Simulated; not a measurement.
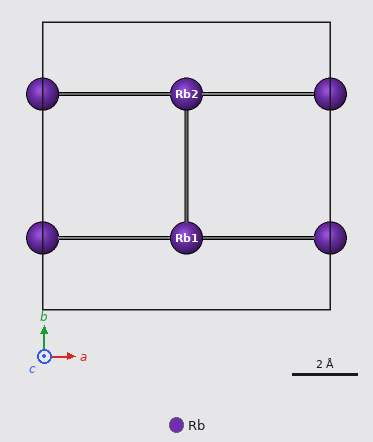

Fig. 1: The input geometry (ball-and-stick view of the cell 2 times as large as that of the calculation, set on its symmetry axes, along the c axis; atoms are numbered from 1 in the order of the input). An atom can appear more than once, as a periodic image.

Run report: Rb, single-point calculation

Rb (I4₁/amd, 2 atoms in the cell), set up with DFT, PBE, all-electron LAPW.

### The input
```yaml
crystal:
  lattice:
    - [-4.453468424, 4.453468424, 2.4020571567]
    - [4.453468424, -4.453468424, 2.4020571567]
    - [4.453468424, 4.453468424, -2.4020571567]
  atoms:
    - { symbol: Rb, position: [-0.375, -0.125, -0.25] }
    - { symbol: Rb, position: [0.375, 0.125, 0.25] }
kpoints:
  mp_grid: { grid: [0, 9, 9] }
  band_path:
    path:
      - [0.0, 0.0, 0.0]
      - [0.0, 0.0, 0.5]
      - [-0.5, 0.5, 0.5]
      - [0.0, 0.0, 0.0]
      - [0.3227293872, 0.3227293872, -0.3227293872]
      - [-0.3227293872, 0.6772706128, 0.3227293872]
      - [-0.5, 0.5, 0.5]
      - [0.0, 0.0, 0.5]
      - [0.25, 0.25, 0.25]
    npoints: 14
scf:
  occupations: { method: fermi_dirac, width: 0.08 }
  max_iter: 60
hamiltonian:
  xc: pbe
  pseudopotentials: { kind: all_electron, lapw: { basis_error: 0.001 } }
output:
  forces: true
  stress: true
  eigenvalues: true
  populations: true
```

Machine: 1 thread of Arm Neoverse V1, 112 GiB of memory available, shared host.

Launch command:
```bash
dft run input.yaml --threads 1 --pin off --max-ram 2048MiB --backend cpu --events-out ev --progress --plain --runs-dir out
```

### Log
```
Error: invalid value for `kpoints.mp_grid.grid`: each dimension must be in 1..=255
```

### Outcome

```tsv
quantity	value
outcome	refused by the program
space group (tolerance 0.01 Å)	I4₁/amd (141)
```

### What went wrong

This input holds a deliberate fault: a mesh with a zero or a mesh and a spacing (`kpoints.mp_grid.grid`). The program refused the input: “invalid value for `kpoints.mp_grid.grid`: each dimension must be in 1..=255”

Run time: the run behind this (2 atoms in its input) lasted 0.22 s of wall time on one thread of Arm Neoverse V1. The machine was shared, so the time is rough. The program was a development build.
